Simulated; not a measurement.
# Layer-resolved density of states of H/Al(111)

The density of states of H/Al(111), projected onto the atoms of each layer (PBE, 6 × 6 k-points in the plane). Symbols along the top name the layers, the dashed line is the Fermi level. The brightest or darkest 1 % of values share one colour.

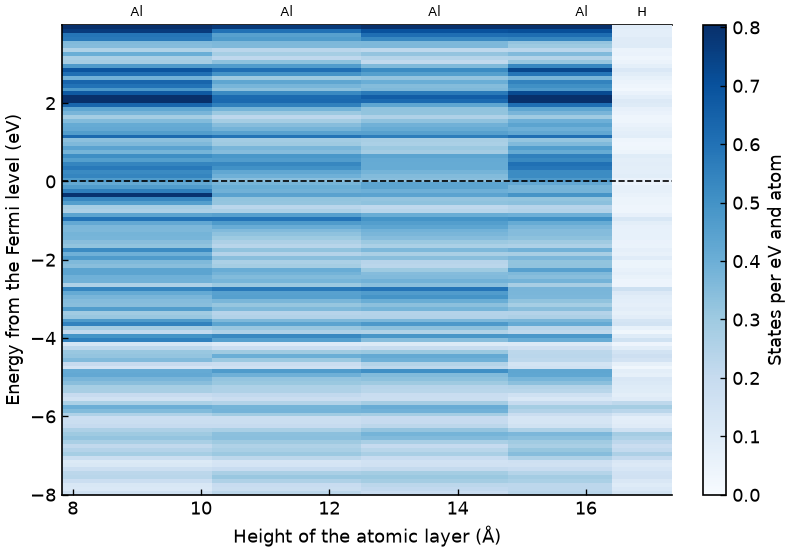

Within 1 eV of the Fermi level the Al layer at 9.0 Å has the most states, 0.48 per eV and atom, and the H layer at 16.9 Å the fewest, 0.06. There is one H atom to 14.2 Å² of surface. H sits on the upper face alone, in fcc hollows; whether it would rather sit elsewhere isn't told here. The lower face is bare.

Unless a measurement is named, the values are calculated.

Run time: 1.8 min on 2 threads of Arm Neoverse V1, shared host (relaxation of atoms and DOS, PBE, Al8H, 18 atoms, k-mesh 6×6×1, cutoff 420 eV).
